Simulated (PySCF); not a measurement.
C$_{5}$H$_{10}$NPSi

```yaml
atoms:
  - { symbol: N, position_ang: [-2.6787, 0.5665, 2.0214] }
  - { symbol: C, position_ang: [-2.1476, 0.5286, 1.0093] }
  - { symbol: C, position_ang: [-1.4658, 0.4836, -0.2603] }
  - { symbol: C, position_ang: [-1.0608, -0.9627, -0.5768] }
  - { symbol: C, position_ang: [0.0146, -1.3877, 0.4213] }
  - { symbol: Si, position_ang: [1.0964, 0.1736, 0.6237] }
  - { symbol: P, position_ang: [2.8969, 0.0526, -0.7103] }
  - { symbol: C, position_ang: [-0.1903, 1.3346, -0.1864] }
  - { symbol: H, position_ang: [-2.1590, 0.8673, -1.0192] }
  - { symbol: H, position_ang: [-0.6526, -0.9867, -1.5896] }
  - { symbol: H, position_ang: [-1.9280, -1.6261, -0.5422] }
  - { symbol: H, position_ang: [0.5470, -2.2665, 0.0616] }
  - { symbol: H, position_ang: [-0.4510, -1.6530, 1.3700] }
  - { symbol: H, position_ang: [1.3320, 0.5102, 2.0354] }
  - { symbol: H, position_ang: [3.6349, -0.7253, 0.1620] }
  - { symbol: H, position_ang: [3.4634, 1.2265, -0.2474] }
  - { symbol: H, position_ang: [0.1120, 1.6162, -1.1964] }
  - { symbol: H, position_ang: [-0.3724, 2.2547, 0.3659] }
```

Geometry: GFN2-xTB.

Method: wB97X-D/def2-SVPD, SCF density, gas phase (PySCF 2.14.0).

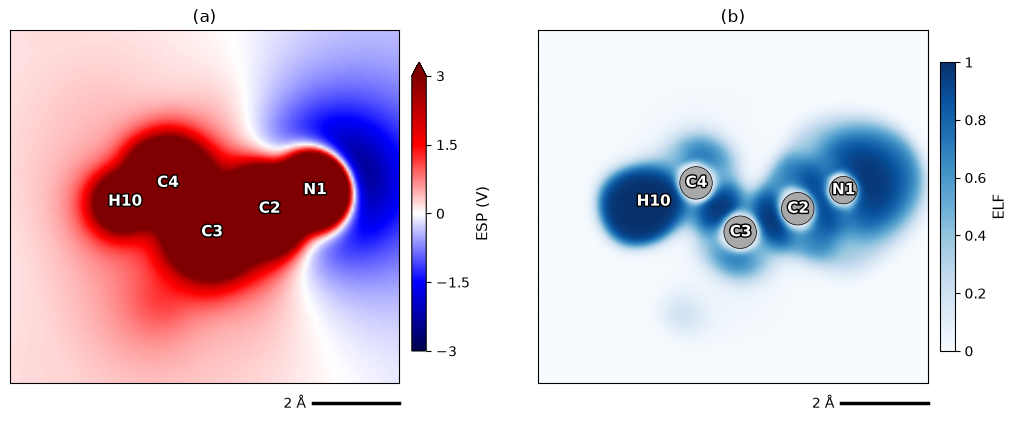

Figure 1. (a) molecular electrostatic potential; (b) ELF on the plane of atoms C2, C3 and C4. Grey discs cover the atomic cores in the ELF map.

Question: What do the fields say about this system?

Answer: Atoms in the plane: N, C and H.
C–N (1.14 Å): the ELF peaks at about 0.85 between the atoms: a multiple bond.
C–C (1.44 Å): the ELF peaks at about 0.95 between the atoms; localised, covalent bonding.
C–H (1.09 Å): the ELF climbs to about 1 towards the hydrogen, as it does in any bond to H; a covalent bond by its length.
C–C (1.53 Å): the ELF peaks at about 0.95 between the atoms, as expected for a covalent bond.
The ELF also peaks beside N1, away from the bonds: lone-pair regions.
In this plane, outside the dense part of the molecule, the potential is most negative (−2.3 V) near N1.

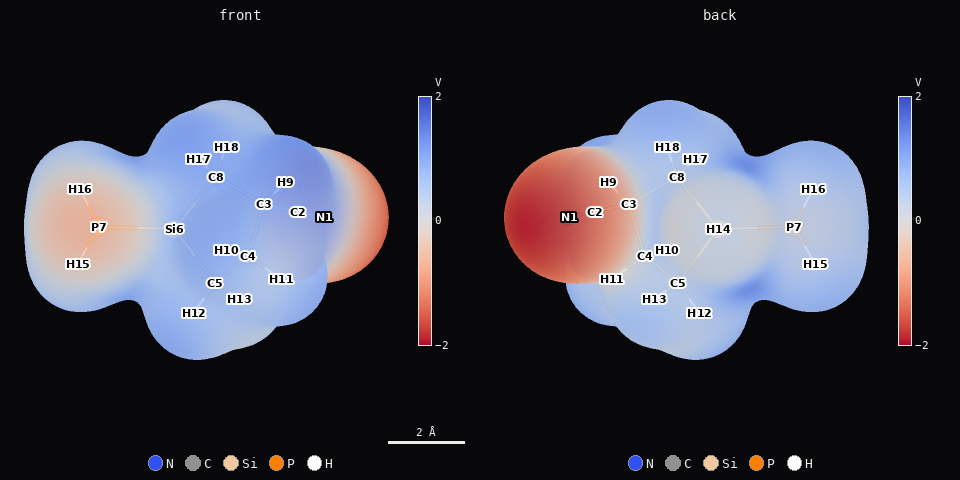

Figure 2. The molecular electrostatic potential painted on the density surface at 0.002 e/bohr³, seen from the front and from behind; the colour scale runs from red (negative) to blue (positive).

Question: Describe the electrostatic potential map.

Answer: The most negative region (about −1.9 V) lies over N1, the most positive (about +1.3 V) over Si6 and H9. N1 is a likely acceptor of a hydrogen bond.

Question: How polar is the molecule by this calculation?

Answer: Its dipole moment is 3.35 D.

The TDDFT wB97X-D/def2-SVPD run behind this (18 atoms in its input) needed 4.9 min of wall time on one thread of Intel Xeon at 2.5 GHz, with a peak memory of 1.1 GiB. The host was shared, so the time is rough.
